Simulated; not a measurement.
```sh
dft run in.yaml --threads 8 --pin off --events-out ev --progress --plain --max-ram 19148MiB
```

```yaml
crystal:
  periodic: [false, false, false]
  atoms:
    - {symbol: Zn, position_ang: [0.259400, -0.429129, 0.475766]}
    - {symbol: C, position_ang: [1.160208, 1.000303, 1.454490]}
    - {symbol: C, position_ang: [-0.480996, -2.025190, -0.370760]}
    - {symbol: H, position_ang: [-0.408697, 2.320324, -1.393687]}
    - {symbol: S, position_ang: [-1.423882, 1.473906, -1.161853]}
    - {symbol: H, position_ang: [1.763379, 1.616481, 0.780514]}
    - {symbol: H, position_ang: [0.432890, 1.657960, 1.939699]}
    - {symbol: H, position_ang: [1.826089, 0.612207, 2.229473]}
    - {symbol: H, position_ang: [-1.571435, -2.041318, -0.283418]}
    - {symbol: H, position_ang: [-0.235583, -2.052470, -1.436955]}
    - {symbol: H, position_ang: [-0.097953, -2.944959, 0.078552]}
    - {symbol: H, position_ang: [-1.223320, 0.811985, -2.311822]}
basis:
  gaussian: {orbitals: def2-TZVP}
hamiltonian: {xc: pbe0, dispersion: d4}
phonons: {temperatures: {t_min: 298.15, t_max: 900, t_step: 200}}
```

The computed structure is the end point of a PBE0-D4/def2-TZVP optimisation.

Describe the molecule in this file.

It has 12 atoms: 2 carbon, 8 hydrogen, 1 sulfur and 1 zinc (C₂H₈SZn). Judged by distances it falls into 2 fragments: C2H6Zn, H2S. This geometry has Cs symmetry. Coordination: 1 Zn linear; 2 C tetrahedral; 1 S bent.

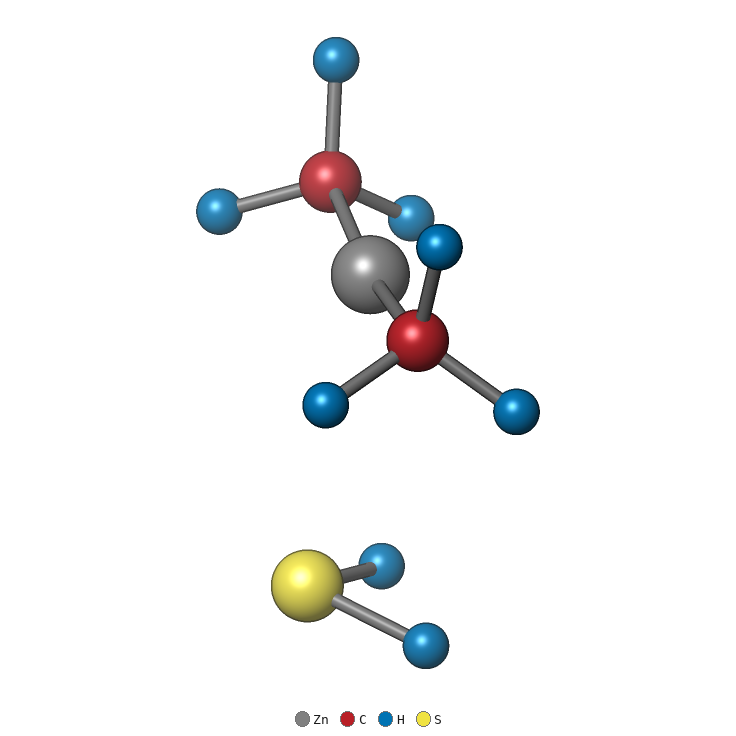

The PBE0-D4/def2-TZVP vibrational analysis behind this (12 atoms in its input) took 1.7 min on 8 threads of Arm Neoverse V2. The host was shared with other jobs. The program was a development build.
